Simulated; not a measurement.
# Where H sits on Al(111)

H atoms on one face of an Al(111) slab of four planes, one for each atom of the outermost plane. The atoms were relaxed with PBE. Deeper planes are drawn paler.

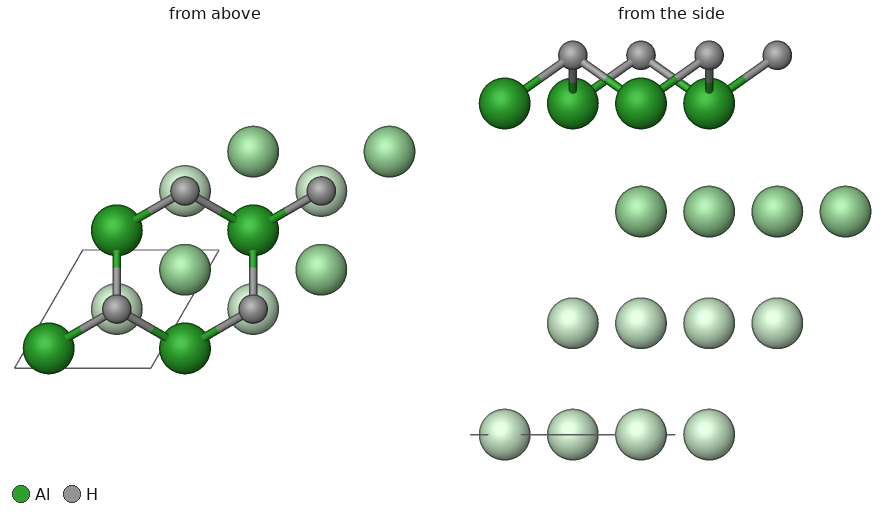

Each H sits in a hollow between three atoms, 1.01 Å above the outermost plane of Al, with H–Al distances of 1.94 Å. No atom of the second plane lies below it, which makes it the fcc hollow. Whether another site would be lower in energy isn't told by this run.

Cost of the run (relaxation of atoms, PBE, Al4H, 5 atoms, k-mesh 12×12×1, cutoff 420 eV): 12 s of wall time on 2 threads of Arm Neoverse V1, shared host.
